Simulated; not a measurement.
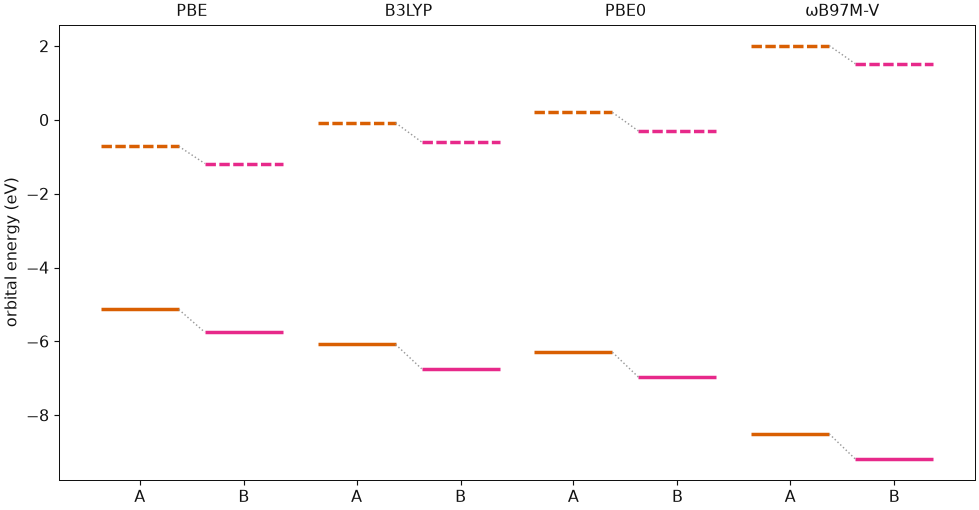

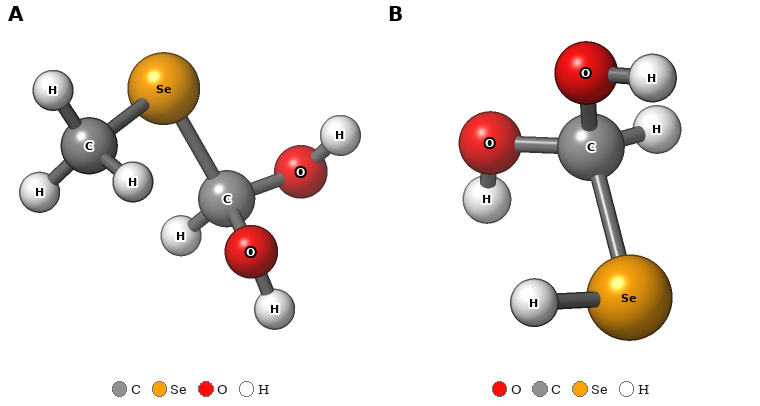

One change: A, C₂H₆O₂Se (SMILES C[Se]C(O)O), becomes B, CH₄O₂Se (SMILES OC(O)[SeH]). CH₃ on Se is replaced by H. HOMO (solid) and LUMO (dashed) computed in def2-TZVPP at PBE0-D4/def2-TZVP geometries, both minima by their frequencies, gas phase. Empty levels above zero depend strongly on the basis.

Q: What does the change do to HOMO and LUMO?

A: PBE: the HOMO falls by 0.62 eV, the LUMO falls by 0.47 eV, and the separation goes from 4.42 to 4.57 eV. B3LYP: the HOMO falls by 0.66 eV, the LUMO falls by 0.52 eV, and the separation goes from 6.00 to 6.14 eV. PBE0: the HOMO falls by 0.67 eV, the LUMO falls by 0.50 eV, and the separation goes from 6.50 to 6.67 eV. ωB97M-V: the HOMO falls by 0.68 eV, the LUMO falls by 0.49 eV, and the separation goes from 10.52 to 10.71 eV.

Q: Do the functionals agree on the effect?

A: They agree on the direction for both levels; the HOMO shift lies between −0.68 and −0.62 eV and the LUMO shift between −0.52 and −0.47 eV, while the separations themselves differ by up to 6.1 eV between functionals.

Known limits of this run: one conformer of each flexible molecule.
